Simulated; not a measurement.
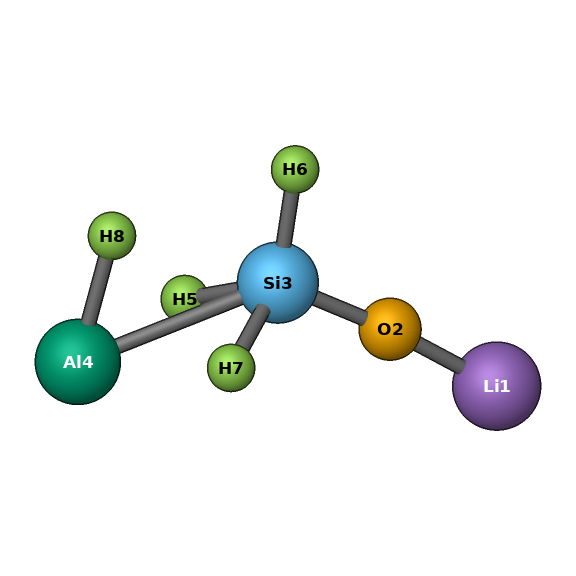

The questions are on Mulliken charges. The geometry was computed by an optimisation with PBE-D4/def2-SVP. No frequency run is at hand to confirm it as a minimum. Method: RKS PBE-D4/def2-SVP.

Q: Which atom carries the highest charge (most positive or least negative)?

A: Li1 (0.63 e).

Q: And the lowest?

A: O2 (−0.63 e).

Give the Mulliken charges atom by atom.

| atom | value (e) |
| --- | --- |
| Li1 | 0.63 |
| O2 | −0.63 |
| Si3 | 0.42 |
| Al4 | −0.02 |
| H5 | −0.08 |
| H6 | −0.07 |
| H7 | −0.08 |
| H8 | −0.16 |

Mulliken values depend strongly on the basis set and can even reverse the polarity of a bond.

The run behind this (8 atoms in its input) took 37 s (wall time) on 2 threads of Arm Neoverse V2. The host was shared, and the program was a development build.
